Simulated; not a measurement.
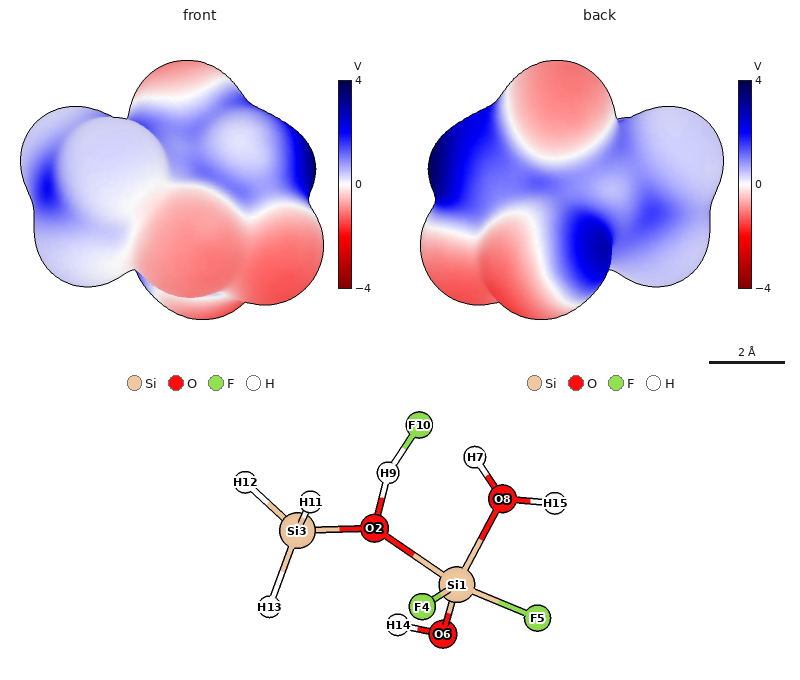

Figure 1: F₃H₇O₃Si₂. The electrostatic potential painted on the density surface at 0.002 e/bohr³, seen from the front and from behind; the colour scale runs from red (negative) to blue (positive). The bare structure is drawn below in the same view.

A transition-state structure; geometry: PBE0-D4/def2-TZVP.

Computed with an electronic-structure code, RKS PBE0-D4/def2-TZVPP.

```xyz
15

Si   -0.8840    0.3781    0.8084
O     0.2176   -0.3400   -0.4813
Si    0.1505    0.0027   -2.1223
F    -1.3763    1.4322   -0.2959
F    -1.5706    1.1628    2.0537
O    -1.6652   -1.0291    1.0517
H     1.4784   -0.0014    1.3980
O     0.6596    0.6406    1.6590
H     1.2645   -0.7273   -0.0237
F     2.1479   -0.8588    0.6709
H     0.5498    1.4009   -2.3934
H     1.1198   -0.9306   -2.7461
H    -1.2168   -0.2723   -2.6161
H    -1.4276   -1.7370    0.4520
H     0.5524    0.8792    2.5850
```

Where is the surface potential most negative and most positive?

Answer. The most negative region (about −1.5 V, or −35 kcal/mol for a unit charge) lies over O6, the most positive (about +3.7 V, or +85 kcal/mol for a unit charge) over H15. O6 is a likely acceptor of a hydrogen bond.

Timing: the PBE0-D4/def2-TZVPP run behind this (15 atoms in its input) took 1.6 s of wall time on one NVIDIA H100 GPU, with 4 threads of AMD EPYC 7R13. The command was `dft run in.yaml --threads 4 --pin off --events-out ev --progress --plain --max-ram 41984MiB --backend cuda --devices 0, --max-vram 37GiB`. The host and GPU were shared with other jobs. The program was a development build.
